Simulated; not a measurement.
H₄OSi₂···H₂S

```xyz
10

Si   -0.3367    0.9463    0.3642
S     1.3735   -0.1340   -2.4319
O    -1.2251    1.3847   -0.8270
H     0.1429    0.4417   -2.3764
H     0.7563    1.8322    0.8990
Si   -0.6187   -1.0771    1.5314
H     1.9627    1.0802   -2.5165
H     0.7096   -1.6128    1.9562
H    -1.3220   -2.0497    0.6491
H    -1.4425   -0.8115    2.7519
```

Theory: RKS r2SCAN-D4/def2-SVP.

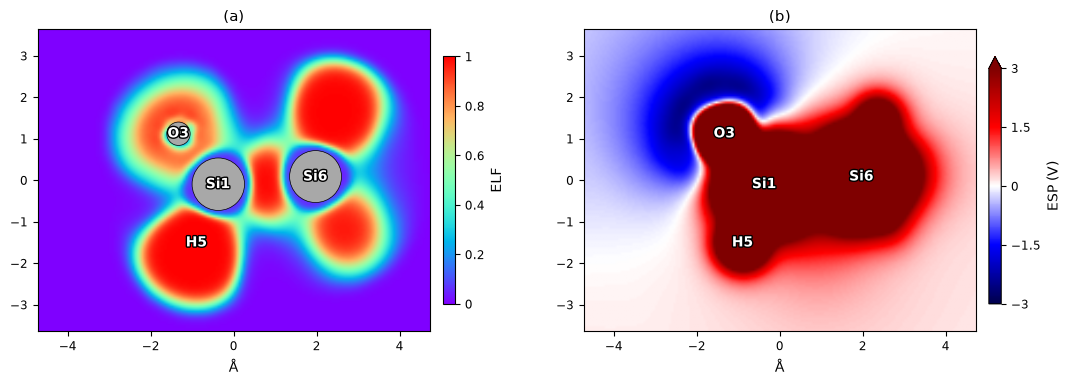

Figure 1. (a) ELF; (b) electrostatic potential on the plane of atoms O3, Si1 and H5. Grey discs cover the atomic cores in the ELF map.

What do the fields say about this system?

The section cuts through Si, O and H sites. Si–O (1.55 Å): the ELF peaks at about 0.85 between the atoms (a polar covalent bond). Si–Si (2.35 Å): the ELF peaks at about 1 between the atoms: a shared electron pair. Si–H (1.51 Å): the ELF climbs to about 1 towards the hydrogen, as it does in any bond to H. The ELF also peaks beside O3, away from the bonds: lone-pair regions. Outside the dense part of the complex the potential is most negative (−2.5 V) near O3.

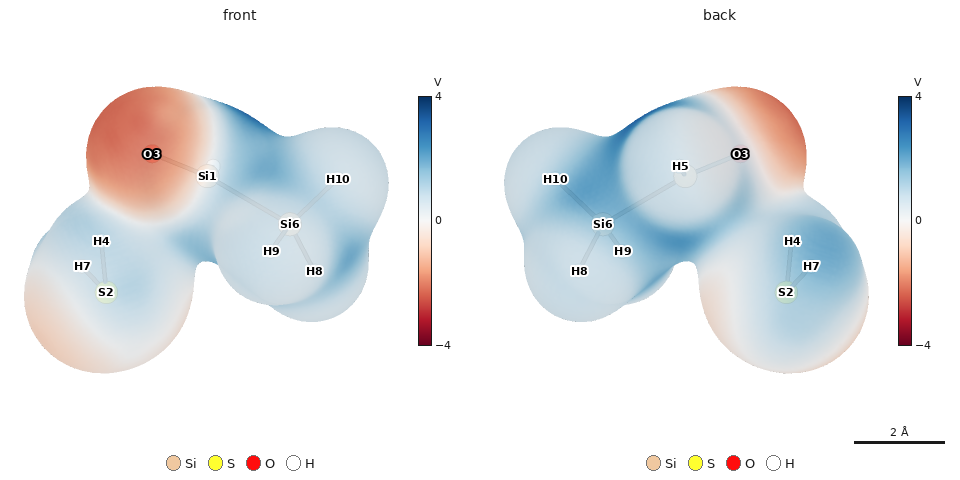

Figure 2. The molecular electrostatic potential painted on the density surface at 0.004 e/bohr³, seen from the front and from behind; the colour scale runs from red (negative) to blue (positive).

Describe the electrostatic potential map.

The most negative region (about −2.3 V) lies over O3, the most positive (about +3.0 V) over Si1. O3 is a likely acceptor of a hydrogen bond.

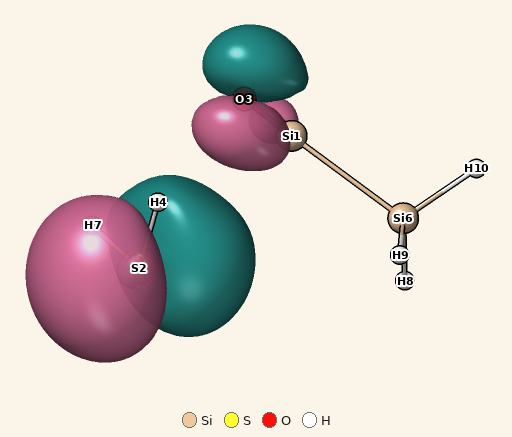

Figure 3. The HOMO−1 at ±0.08 Å⁻³ᐟ² (teal and pink are the two phases), seen at a tilt.

Where does this orbital lie, and at what energy?

By Hirshfeld shares it lies mainly on S2 (about 75 %) and O3 (about 15 %); largely a lone pair of S2. Its energy is −6.60 eV.

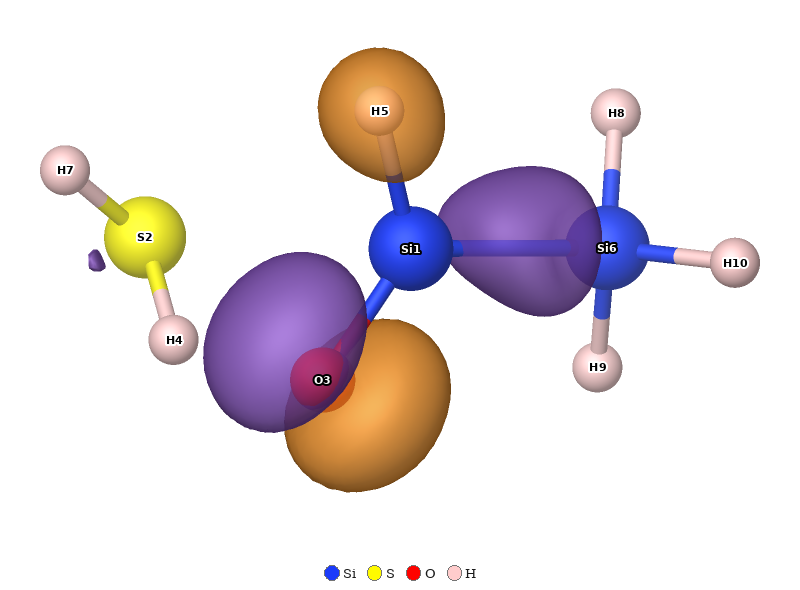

Figure 4. The HOMO at ±0.15 Å⁻³ᐟ² (orange and purple are the two phases), seen from one side.

Describe this orbital and give its energy.

Its weight (Hirshfeld) is mainly on O3 (about 60 %), Si1 (about 15 %), Si6 (about 10 %) and H5 (about 5 %). Its energy is −6.45 eV.

Run time: the r2SCAN-D4/def2-SVP relaxation behind this (10 atoms in its input) took 41 s (wall time) on 2 threads of Intel Xeon Platinum 8259CL (Skylake/Cascade Lake), with a peak memory of 0.19 GiB. Command: `dft run input.yaml --threads 2 --pin off --max-ram 3072MiB --backend cpu --events-out ev --progress --plain --runs-dir out`. The host was shared with other jobs. The program was a development build.
